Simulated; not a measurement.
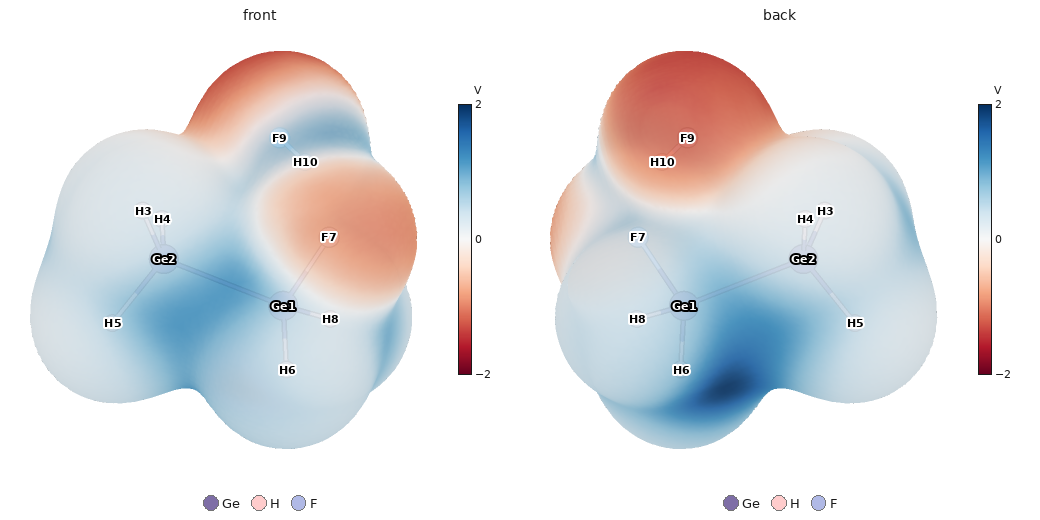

Figure 1: FGe2H5···HF. The electrostatic potential painted on the density surface at 0.001 e/bohr³, seen from the front and from behind; the colour scale runs from red (negative) to blue (positive).

These are results of RKS BHLYP/def2-SVP, not measurements.

Input

```
crystal:
  periodic: [false, false, false]
  atoms:
    - { symbol: Ge, position_ang: [0.246212, -0.038992, 0.139805] }
    - { symbol: Ge, position_ang: [0.163296, 0.024845, 2.545924] }
    - { symbol: H, position_ang: [-1.242005, -0.253372, 3.11462] }
    - { symbol: H, position_ang: [1.095969, -1.03197, 3.144218] }
    - { symbol: H, position_ang: [0.587765, 1.408746, 3.039561] }
    - { symbol: H, position_ang: [1.706409, 0.043206, -0.32468] }
    - { symbol: F, position_ang: [-0.480057, 1.438901, -0.414004] }
    - { symbol: H, position_ang: [-0.463218, -1.214459, -0.519934] }
    - { symbol: F, position_ang: [-2.545853, -0.159833, 0.853887] }
    - { symbol: H, position_ang: [-2.474217, -0.100273, 1.767202] }
basis:
  gaussian: { orbitals: def2-SVP }
hamiltonian:
  xc: { name: BHLYP }
relax:
  f_tol: 0.03
  max_steps: 50
output:
  orbitals: {}
```

Run with:

```sh
dft run input.yaml --threads 4 --pin off --max-ram 5120MiB --backend cpu --events-out ev --progress --plain --runs-dir out
```

The fields are those of the run's last geometry, not of the input's.

Describe the electrostatic potential map.

The most negative region (about −1.3 V, or −30 kcal/mol for a unit charge) lies over F9, the most positive (about +1.9 V, or +44 kcal/mol for a unit charge) over Ge1.

Timing: a run of the BHLYP/def2-SVP relaxation behind this (10 atoms in its input) took 72 s on 4 threads of Arm Neoverse V2, with a peak memory of 0.34 GiB. The host was shared, and the program was a development build.
